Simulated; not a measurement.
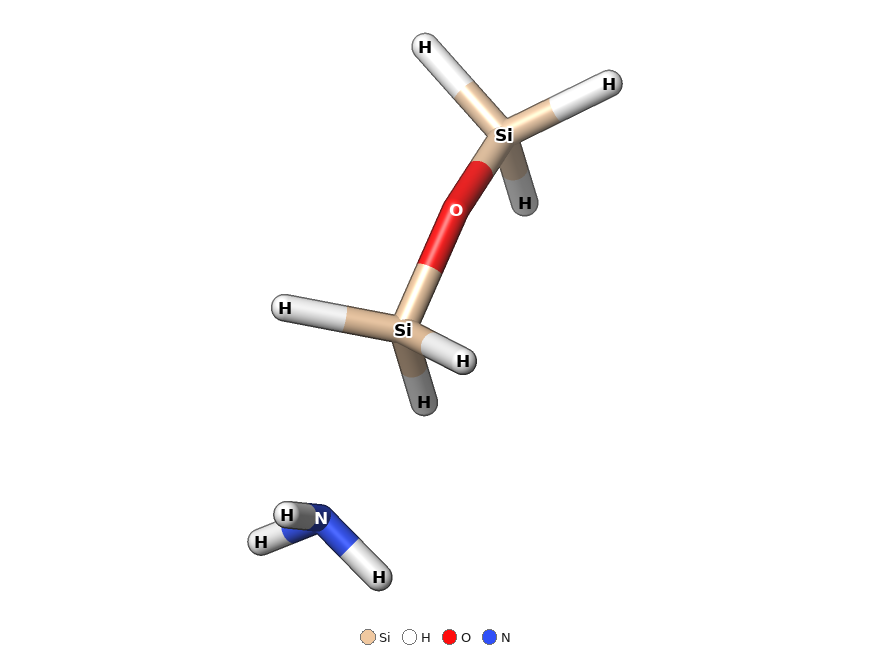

The computed structure is the end point of a PBE0-D4/def2-TZVP optimisation.

### Count the atoms of each element.

H9NOSi2, 13 atoms: 9 hydrogen, 1 nitrogen, 1 oxygen and 2 silicon. Judged by distances it falls into 2 fragments: H6OSi2, NH3.

### Count the bonded pairs by element.

6 Si–H, 3 N–H, 2 O–Si. Sticks follow a distance rule.

The PBE0-D4/def2-TZVP run behind this (13 atoms in its input) took 63 s of wall time on 8 threads of Arm Neoverse V1. The host was shared with other jobs. The program was a development build.
